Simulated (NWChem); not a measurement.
# Energy and gradient calculation, with input and output: H$_{2}$O

System: H$_{2}$O.
Method: PBE/cc-pVDZ, RKS (NWChem 7.3.0).

The geometry comes from this level: PBE0-D4/def2-TZVP.

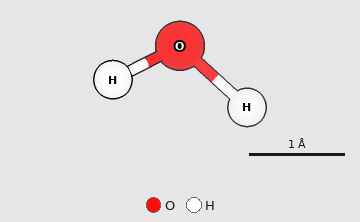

*The input geometry (ball-and-stick view, seen at a tilt).*

### Summary

| quantity | value |
| --- | --- |
| outcome | converged |
| total energy | −76.333486 hartree |
| largest force | 1.265 eV/Å |
| hardware | 1 thread of AMD EPYC (Zen 5), 16 GiB of memory available, shared host |
| wall time | 1.1 s |
| peak memory | 0.11 GiB |

### Input file
```
start m1
title "H2O"
memory 2200 mb
charge 0
geometry units angstrom noautosym nocenter noautoz
  O       -0.302700       0.200200      -0.140600
  H        0.466500       0.548400       0.315300
  H       -0.163800      -0.748600      -0.174700
end
basis spherical bse
  * library cc-pVDZ
end
dft
  xc xpbe96 cpbe96
  grid fine
  convergence energy 1e-08
  maxiter 100
  mulliken
  print low
end
task dft gradient
```

Command:
```bash
nwchem m1.nw > m1.out
```

### Output
```
Northwest Computational Chemistry Package (NWChem) 7.3.0
             --------------------------------------------------------

           Job information
           ---------------

    nwchem branch   = 7.3.0
    use scalapack   = T
    input           = m1.nw
    prefix          = m1.
    data base       = ./m1.db
    status          = startup
    nproc           =        1

           Memory information
           ------------------

    heap     =     72089596 doubles =      550.0 Mbytes
    stack    =     72089601 doubles =      550.0 Mbytes
    global   =    144179200 doubles =     1100.0 Mbytes (distinct from heap & stack)
    total    =    288358397 doubles =     2200.0 Mbytes
    verify   = yes
    hardfail = no

           Directory information
           ---------------------

  0 permanent = .
  0 scratch   = .

                                NWChem Input Module
                                -------------------

                                        H2O
                                        ---

 Scaling coordinates for geometry "geometry" by  1.889725989
 (inverse scale =  0.529177249)

                             Geometry "geometry" -> ""
                             -------------------------

 Output coordinates in angstroms (scale by  1.889725989 to convert to a.u.)

  No.       Tag          Charge          X              Y              Z
 ---- ---------------- ---------- -------------- -------------- --------------
    1 O                    8.0000    -0.30270000     0.20020000    -0.14060000
    2 H                    1.0000     0.46650000     0.54840000     0.31530000
    3 H                    1.0000    -0.16380000    -0.74860000    -0.17470000

      Atomic Mass
      -----------

      O                 15.994910
      H                  1.007825

 Effective nuclear repulsion energy (a.u.)       9.1713014188

            Nuclear Dipole moment (a.u.)
            ----------------------------
        X                 Y               Z
 ---------------- ---------------- ----------------
    -4.0041403972     2.6482620004    -1.8598683180

            XYZ format geometry
            -------------------
     3
 geometry
 O                    -0.30270000     0.20020000    -0.14060000
 H                     0.46650000     0.54840000     0.31530000
 H                    -0.16380000    -0.74860000    -0.17470000

 ==============================================================================
                                internuclear distances
 ------------------------------------------------------------------------------
       center one      |      center two      | atomic units |  angstroms
 ------------------------------------------------------------------------------
    2 H                |   1 O                |     1.81331  |     0.95956
    3 H                |   1 O                |     1.81323  |     0.95952
 ------------------------------------------------------------------------------
                         number of included internuclear distances:          2
 ==============================================================================

 ==============================================================================
                                 internuclear angles
 ------------------------------------------------------------------------------
        center 1       |       center 2       |       center 3       |  degrees
 ------------------------------------------------------------------------------
    2 H                |   1 O                |   3 H                |   105.05
 ------------------------------------------------------------------------------
                            number of included internuclear angles:          1
 ==============================================================================

 Summary of "ao basis" -> "" (spherical)
 ------------------------------------------------------------------------------
       Tag                 Description            Shells   Functions and Types
 ---------------- ------------------------------  ------  ---------------------
 *                          cc-pVDZ                   on all atoms

  pbe96 is a nonlocal functional; adding pw91lda local functional.

                                 NWChem DFT Module
                                 -----------------

                                        H2O

                      Basis "ao basis" -> "ao basis" (spherical)
                      -----
  [basis functions not shown]

 Summary of "ao basis" -> "ao basis" (spherical)
 ------------------------------------------------------------------------------
       Tag                 Description            Shells   Functions and Types
 ---------------- ------------------------------  ------  ---------------------
 O                          cc-pVDZ                  6       14   3s2p1d
 H                          cc-pVDZ                  3        5   2s1p

  Caching 1-el integrals
   Time after variat. SCF:      0.0

     ---------------------------------------------
      Total Density - Mulliken Population Analysis
     ---------------------------------------------

    Atom       Charge   Shell Charges
 -----------   ------   -------------------------------------------------------
    1 O    8     8.61   2.00  0.87  0.80  3.06  1.87  0.00
    2 H    1     0.70   0.54  0.08  0.07
    3 H    1     0.70   0.54  0.08  0.07
   Time prior to 1st pass:      0.0

           Memory utilization after 1st SCF pass:
           Heap Space remaining (MW):       38.02            38017244
          Stack Space remaining (MW):       72.09            72089332

   convergence    iter        energy       DeltaE   RMS-Dens  Diis-err    time
 ---------------- ----- ----------------- --------- --------- ---------  ------
 d= 0,ls=0.0,diis     1    -76.2951468815 -8.55D+01  2.87D-02  3.92D-01     0.1
 d= 0,ls=0.0,diis     2    -76.2639448335  3.12D-02  1.74D-02  7.51D-01     0.2
 d= 0,ls=0.0,diis     3    -76.3320800694 -6.81D-02  2.19D-03  1.58D-02     0.2
 d= 0,ls=0.0,diis     4    -76.3334713596 -1.39D-03  1.98D-04  1.66D-04     0.3
 d= 0,ls=0.0,diis     5    -76.3334859606 -1.46D-05  1.59D-05  1.50D-07     0.4
 d= 0,ls=0.0,diis     6    -76.3334859827 -2.22D-08  1.98D-06  8.12D-09     0.4
 d= 0,ls=0.0,diis     7    -76.3334859836 -8.37D-10  5.21D-08  6.24D-12     0.5

         Total DFT energy =      -76.333485983558
      One electron energy =     -123.139072436211
           Coulomb energy =       46.912212979283
    Exchange-Corr. energy =       -9.277927945400
 Nuclear repulsion energy =        9.171301418770

 Numeric. integr. density =       10.000000331990

     Total iterative time =      0.4s

     ---------------------------------------------
      Total Density - Mulliken Population Analysis
     ---------------------------------------------

    Atom       Charge   Shell Charges
 -----------   ------   -------------------------------------------------------
    1 O    8     8.25   2.01  0.84  0.81  2.86  1.72  0.01
    2 H    1     0.88   0.70  0.09  0.09
    3 H    1     0.88   0.70  0.09  0.09

     -------------------------------------------
      Total Density - Lowdin Population Analysis
     -------------------------------------------

    Atom       Charge   Shell Charges
 -----------   ------   -------------------------------------------------------
    1 O    8     8.07   1.91  0.79  0.69  2.69  1.98  0.02
    2 H    1     0.96   0.58  0.18  0.20
    3 H    1     0.96   0.58  0.18  0.20

                         DFT ENERGY GRADIENTS

    atom               coordinates                        gradient
                 x          y          z           x          y          z
   1 O      -0.572020   0.378323  -0.265695    0.019115  -0.012682   0.008874
   2 H       0.881557   1.036326   0.595831   -0.013460  -0.001718  -0.007474
   3 H      -0.309537  -1.414649  -0.330135   -0.005655   0.014400  -0.001400

 Task  times  cpu:        0.6s     wall:        0.6s
 Total times  cpu:        0.6s     wall:        0.6s
```
